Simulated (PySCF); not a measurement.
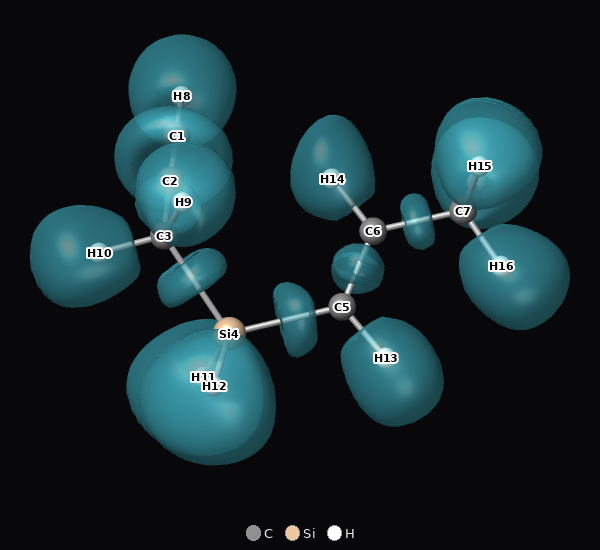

The picture shows: C₆H₁₀Si (SMILES C#CC[SiH2]/C=C/C). Isosurface of the electron localisation function at 0.8 (cyan), seen at a tilt. Core shells and regions of very low density are left out.

Geometry: GFN2-xTB.

The calculation used PySCF 2.14.0, PBE0/def2-SVPD, SCF density, gas phase.

Input file:

```
{"job": {"kind": "uv", "xc": "PBE0", "basis": "def2-SVPD", "nstates": 8, "ntriplets": 3}, "charge": 0, "multiplicity": 1}
C     -2.291933     1.856186     0.059890
C     -2.130642     0.765354     0.527097
C     -1.923535    -0.550630     1.074554
Si    -0.793267    -1.631234    -0.031380
C      0.929217    -0.894808    -0.136209
C      1.277158     0.320602     0.270394
C      2.648159     0.898543     0.166779
H     -2.440983     2.814706    -0.338177
H     -1.486233    -0.454913     2.071274
H     -2.893842    -1.038380     1.190631
H     -1.391082    -1.741952    -1.368497
H     -0.724946    -2.962187     0.592837
H      1.698172    -1.519232    -0.578725
H      0.535895     0.977334     0.708388
H      3.003679     1.203175     1.150883
H      3.347757     0.181497    -0.256844
H      2.629429     1.787968    -0.463346
```

Launched as:

```sh
OMP_NUM_THREADS=1 python probes_run.py task.json out
```

What do the ELF domains correspond to?

At this value the surface marks out four regions between bonded C–C atoms (shared pairs), two regions between bonded C–Si atoms (shared pairs) and ten regions around hydrogen nuclei.

Values along some short contacts:
C–C (1.20 Å): the ELF peaks at about 0.85 between the atoms; a multiple bond. C–Si (1.88 Å): the ELF peaks at about 0.95 between the atoms: a shared electron pair.

Cost: the TDDFT PBE0/def2-SVPD run behind this (17 atoms in its input) took 83 s on one thread of Arm Neoverse N1, with a peak memory of 1 GiB. The host was shared with other jobs.
